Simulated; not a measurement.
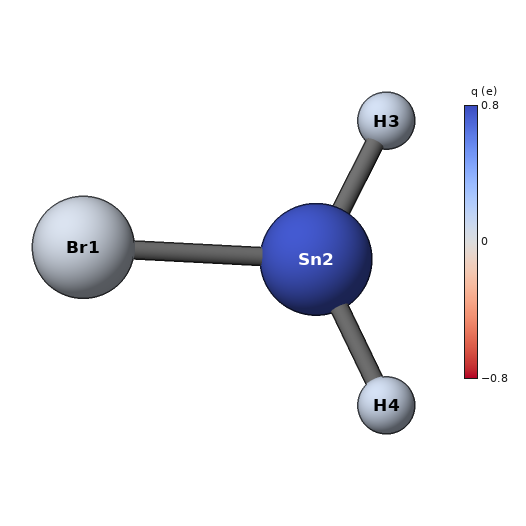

Atoms are coloured by their Mulliken charges. The species has charge +1 and is a spin singlet. Computed geometry: PBE-D4/def2-SVP optimisation. No frequency run is at hand to confirm it as a minimum. Level of theory: RKS PBE-D4/def2-SVP, core potentials on Sn.

List the Mulliken charges.

```json
{"atom": "Br1", "value (e)": "0.06"}
{"atom": "Sn2", "value (e)": "0.76"}
{"atom": "H3", "value (e)": "0.09"}
{"atom": "H4", "value (e)": "0.09"}
```

Mulliken values depend strongly on the basis set and can even reverse the polarity of a bond.

Cost: the run behind this (4 atoms in its input) needed 8.5 s of wall time on 2 threads of Arm Neoverse V1. The host was shared, and the program was a development build.
